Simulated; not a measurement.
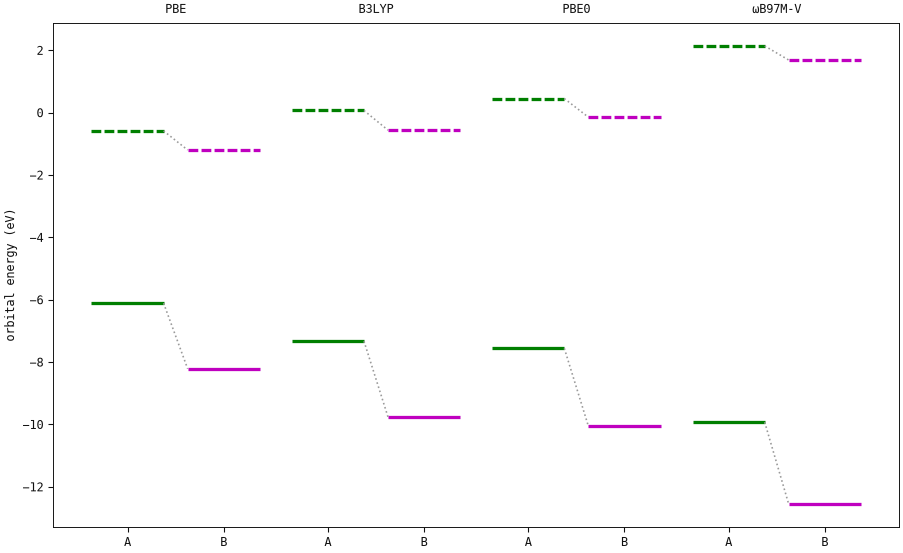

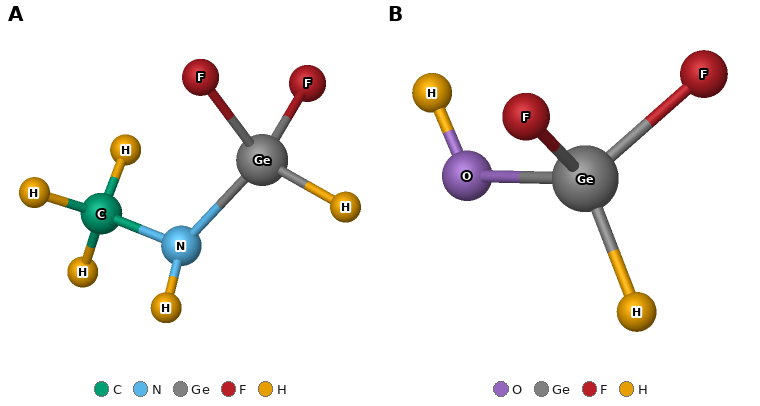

One change: A, CH₅F₂GeN (SMILES C[NH][GeH]([F])[F]), becomes B, GeH₂OF₂ (SMILES [OH][GeH]([F])[F]). CH₄N (bound through N) on Ge is replaced by OH. HOMO (solid) and LUMO (dashed) computed in def2-TZVPP at PBE0-D4/def2-TZVP geometries, both minima by their frequencies, gas phase. Empty levels above zero depend strongly on the basis.

What does the change do to HOMO and LUMO?

Answer. PBE: the HOMO falls by 2.10 eV, the LUMO falls by 0.61 eV, and the separation goes from 5.53 to 7.02 eV. B3LYP: the HOMO falls by 2.43 eV, the LUMO falls by 0.63 eV, and the separation goes from 7.40 to 9.20 eV. PBE0: the HOMO falls by 2.50 eV, the LUMO falls by 0.60 eV, and the separation goes from 8.01 to 9.91 eV. ωB97M-V: the HOMO falls by 2.63 eV, the LUMO falls by 0.45 eV, and the separation goes from 12.07 to 14.25 eV.

Do the functionals agree on the effect?

Answer. They agree on the direction for both levels; the HOMO shift lies between −2.63 and −2.10 eV and the LUMO shift between −0.63 and −0.45 eV, while the separations themselves differ by up to 7.2 eV between functionals.

Known limits of this run: one conformer of each flexible molecule.
